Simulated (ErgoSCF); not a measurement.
# KSH (SMILES [SH][K]) at 6 levels

Aim: a comparison of 6 runs (HF/STO-3G, HF/3-21G, HF/def2-SVP, PBE0/def2-SVP, B3LYP/6-31G*, SVWN5/6-31G**) of KSH. 

Program for the calculation: ErgoSCF 3.8.

3 further runs of the same task are left out: 1 that didn't finish, 2 set aside as unsound or not needed.

## (1) Starting point

KSH has 3 atoms, charge 0, and is taken as a singlet. As SMILES, `[SH][K]`. The shape comes from GFN2-xTB, which is rough for such elements, and wasn't checked as a minimum.

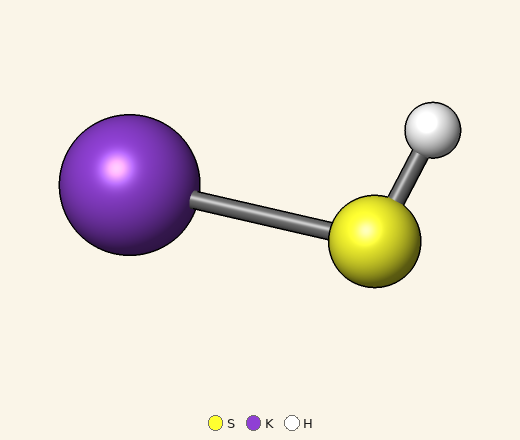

The structure, seen from a chosen angle (sulfur yellow, potassium purple, hydrogen white).

## (2) The energy at HF/STO-3G (run 1)

The input, molecule.xyz:

```xyz
3

S     -0.621650    -0.581530    -0.410130
K      1.802300    -0.022440     0.985850
H     -1.180650     0.603970    -0.575730
```

The input, run.inp:

```
set_nthreads(1)
molecule "molecule.xyz"
spin_polarization = 0
scf.output_mulliken_pop = 1
scf.use_diagonalization = 1
basis = "STO-3G"
tmpdir = "."
scf.max_number_of_iterations = 120
run "HF"
```

The basis set STO-3G is read from a file made from the Basis Set Exchange's data (not shown).

Launch:

```bash
ergo run.inp
```

Log:

```text
[...]
INSC SCF_general constructor, number of basis functions: 23
[...]
INSC Energy   1 =       -900.64944561338
[...]
INDE E_LUMO =          0.16583000718
[...]
INSC Energy  11 =       -986.83012659371  ( diff     -0.000000000004547 )
[...]
RESC CONVERGED after  11 iterations.
RESC FINAL ENERGY:       -986.83012659371
[...]
INSC SCF: dipole_moment_x [atomic units] =       2.51020278
INSC SCF: dipole_moment_y [atomic units] =       0.67197128
INSC SCF: dipole_moment_z [atomic units] =       1.45671349
[...]
```

It took 1 s on 1 thread of Arm Neoverse V2, shared host; peak memory 0.26 GiB.

## (3) The energy at HF/3-21G (run 2)

The input, ergo.in:

```
set_nthreads(1)
basis = "3-21G"
scf.output_mulliken_pop = 1
scf.max_number_of_iterations = 120
scf.use_diagonalization = 1
tmpdir = "."
molecule_inline Angstrom
S  -0.621650 -0.581530 -0.410130
K  1.802300 -0.022440 0.985850
H  -1.180650 0.603970 -0.575730
EOF
run "HF"
```

The basis set 3-21G is read from a file made from the Basis Set Exchange's data (not shown).

Launch:

```bash
ergo < ergo.in
```

Log:

```text
[...]
INSC SCF_general constructor, number of basis functions: 32
[...]
INSC Energy   1 =       -709.64359180584
[...]
INDE E_LUMO =         -0.01672431299
[...]
INSC Energy  17 =       -992.33542151820  ( diff      0.000000000000227 )
[...]
RESC CONVERGED after  17 iterations.
RESC FINAL ENERGY:       -992.33542151820
[...]
INSC SCF: dipole_moment_x [atomic units] =       3.91088608
INSC SCF: dipole_moment_y [atomic units] =       1.26194469
INSC SCF: dipole_moment_z [atomic units] =       2.29512717
[...]
```

Run time: 1.6 s. Hardware: 1 thread of Arm Neoverse V2, shared host; peak memory 0.26 GiB.

Runs 3 to 5 aren't shown in full; the table further down has their settings and results.

## (4) The energy at SVWN5/6-31G(d,p) (spherical functions) (run 6)

The input, job.ego:

```
set_nthreads(1)
XC.sparse_mode = 0
basis = "6-31G**"
scf.use_diagonalization = 1
XC.radint = 1e-11
XC.angint = 41
spin_polarization = 0
scf.output_mulliken_pop = 1
tmpdir = "."
scf.max_number_of_iterations = 120
molecule_inline Angstrom
S  -0.621650 -0.581530 -0.410130
K  1.802300 -0.022440 0.985850
H  -1.180650 0.603970 -0.575730
EOF
run "SVWN5"
```

The basis set 6-31G** is read from a file made from the Basis Set Exchange's data (not shown).

Launch:

```bash
ergo job.ego
```

Log:

```text
[...]
INSC SCF_general constructor, number of basis functions: 55
[...]
INSC Energy   1 =       -499.55299893652
[...]
INDE E_LUMO =         -0.06784830329
[...]
INSC Energy  27 =       -995.58337066975  ( diff      0.000000000000909 )
[...]
RESC CONVERGED after  27 iterations.
RESC FINAL ENERGY:       -995.58337066975
[...]
INSC SCF: dipole_moment_x [atomic units] =       3.10258630
INSC SCF: dipole_moment_y [atomic units] =       0.95112593
INSC SCF: dipole_moment_z [atomic units] =       1.81482468
[...]
```

Run time: 15 s. Hardware: 1 thread of Arm Neoverse V2, shared host; peak memory 0.26 GiB.

## (5) Overview of the runs

```csv
run,level,integration grid,radint,energy (Eh),dipole moment (D),wall time
1,HF/STO-3G,–,–,-986.830127,7.57,1 s
2,HF/3-21G,–,–,-992.335422,11.96,1.6 s
3,HF/def2-SVP,–,–,-997.099667,10.53,6 s
4,PBE0/def2-SVP,Turbo,1e-11,-998.233953,9.64,5.7 s
5,B3LYP/6-31G* (spherical functions),Turbo,1e-11,-998.727110,9.89,17 s
6,SVWN5/6-31G** (spherical functions),Turbo,1e-11,-995.583371,9.45,15 s
```

## (6) Outcome

| quantity | value |
| --- | --- |
| run 6: total energy | -995.58337 Eh |
| run 6: dipole moment | 9.45 D |

**Reading.** The dipole moment (its size) runs from 7.57 D (HF/STO-3G) to 11.96 D (HF/3-21G). Totals of different functionals can't be ranked against each other. In run 1 the basis is minimal, so the values are rough. All runs together took 46 s, the longest 17 s.
